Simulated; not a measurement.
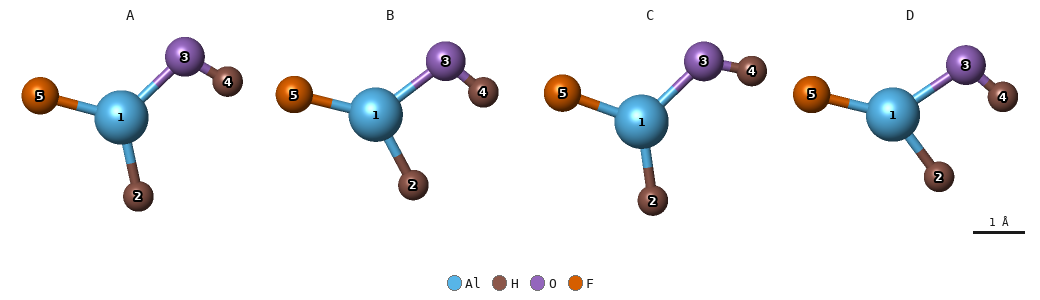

4 geometries from one relaxation of AlH$_{2}$OF, in shuffled order. A ball-and-stick model, seen at a tilt.

The run was meant to prepare an end point of a later path (reaction) calculation, from a guessed geometry; whether the relaxed structure still is that end point isn't judged here.

The calculation used RKS PBE-D4/def2-SVP. (no spin polarisation; force threshold 0.03 eV/Å; at most 50 steps)

Q: Put them in the order of the run, from the start to the converged end.

A: D, B, A, C. They are steps 0, 1, 3, 8, at +0.705 eV, +0.333 eV, +0.066 eV relative to the last. The largest move after the best rigid fit is that of H2, 0.70 Å. By element the largest moves are H 0.70 Å, Al 0.22 Å, F 0.22 Å, O 0.08 Å. Near-neighbour distances that change, for instance: Al1–H2 1.547 → 1.584 Å, Al1–O3 1.737 → 1.708 Å, Al1–F5 1.664 → 1.673 Å, O3–H4 0.974 → 0.969 Å. Among the angles between lasting bonds that change: H2–Al1–O3 87.4° → 125.5°, H2–Al1–F5 140.9° → 118.8°, Al1–O3–H4 105.2° → 124.1°. The energy falls by 0.705 eV in 7 accepted moves (8 points after the start). The largest force component goes from 1.4 to 0.01 eV/Å. The line search rejected the trial step at point 4 of the run, counted from 0.

Time and hardware: the PBE-D4/def2-SVP relaxation behind this (5 atoms in its input) needed 12 s of wall time on one thread of Arm Neoverse V1, with a peak memory of 0.12 GiB. Command: `dft run input.yaml --threads 1 --pin off --max-ram 2048MiB --backend cpu --events-out ev --progress --plain --runs-dir out`. The host was shared with other jobs. The program was a development build.
